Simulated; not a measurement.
# Band gap in an electric field: puckered GeS bilayer, AA

Runs of a puckered GeS bilayer, AA, by PBE; each point is a run of its own.

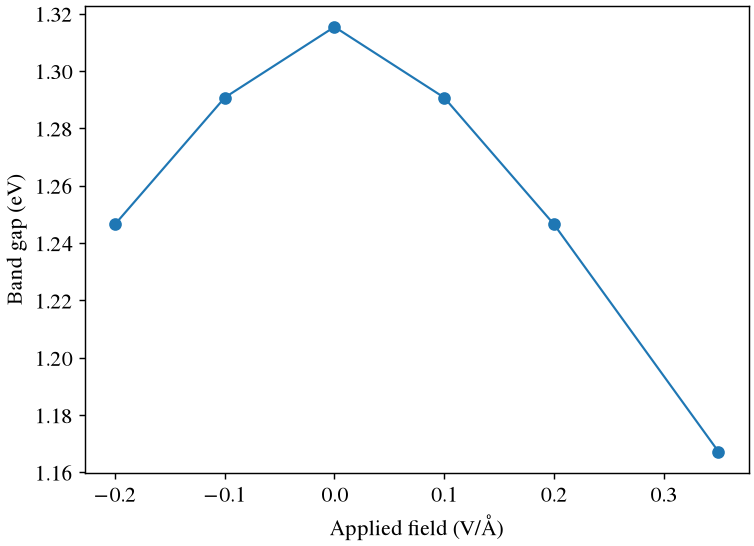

Without a field the gap is 1.32 eV; at 0.35 V/Å it is 1.17 eV.

| Applied field (V/Å) | Band gap (eV) |
| --- | --- |
| −0.2 | 1.25 |
| −0.1 | 1.29 |
| 0 | 1.32 |
| 0.1 | 1.29 |
| 0.2 | 1.25 |
| 0.35 | 1.17 |

Unless a measurement is named, the values are calculated.

Wall times in the study that this comes from, which may hold more runs than are used here (PBE-D3(BJ), GeS, 8 atoms, k-mesh 10×12×1, cutoff 420 eV), all on 4 threads of Intel Xeon Platinum 8488C (Sapphire Rapids), shared host:

| run | runs | wall time |
| --- | --- | --- |
| SCF, bands and DOS | 2 | 44 to 50 s each |
| SCF and bands | 4 | 30 to 31 s each |
